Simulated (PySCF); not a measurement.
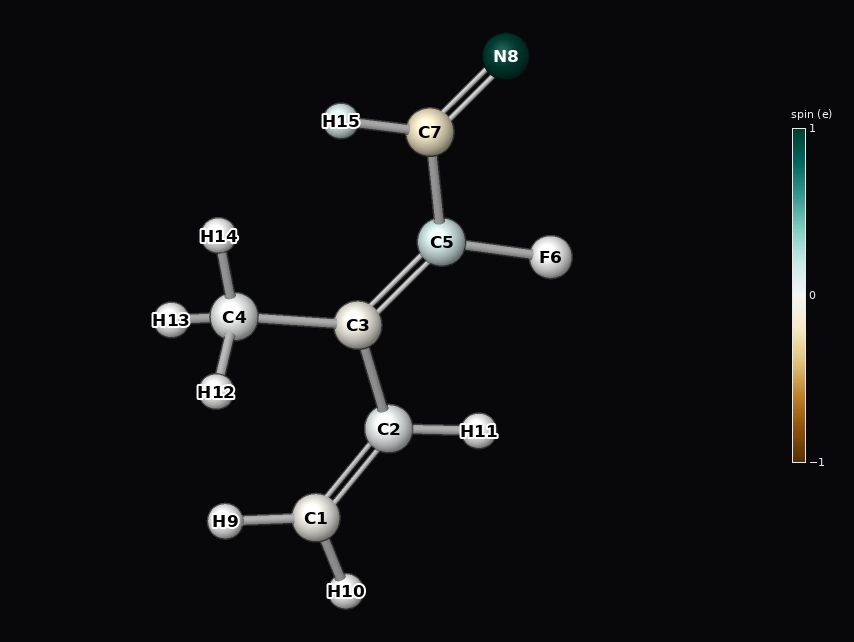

Atoms are coloured by their Mulliken spin populations. State: neutral, doublet. The computed structure is the end point of a GFN2-xTB optimisation. No frequency run is at hand to confirm it as a minimum. Level of theory: UKS B3LYP, pcH-1 on C F H N, non-relativistic (PySCF 2.14.0).

### Which atom carries the largest spin population?

N8 (0.99 e).

### Which atom has the lowest spin population?

C7 (−0.17 e); a negative value comes from spin polarisation.

Give the Mulliken spin populations atom by atom.

| atom | value (e) |
| --- | --- |
| C1 | −0.03 |
| C2 | 0.02 |
| C3 | −0.05 |
| C4 | 0.01 |
| C5 | 0.12 |
| F6 | 0.00 |
| C7 | −0.17 |
| N8 | 0.99 |
| H9 | 0.00 |
| H10 | 0.00 |
| H11 | 0.00 |
| H12 | 0.00 |
| H13 | 0.00 |
| H14 | 0.00 |
| H15 | 0.12 |

Mulliken values depend strongly on the basis set.

The PySCF run behind this (15 atoms in its input) took 2.6 min (wall time) on one thread of Intel Xeon at 2.5 GHz, with a peak memory of 0.98 GiB. The host was shared with other jobs.
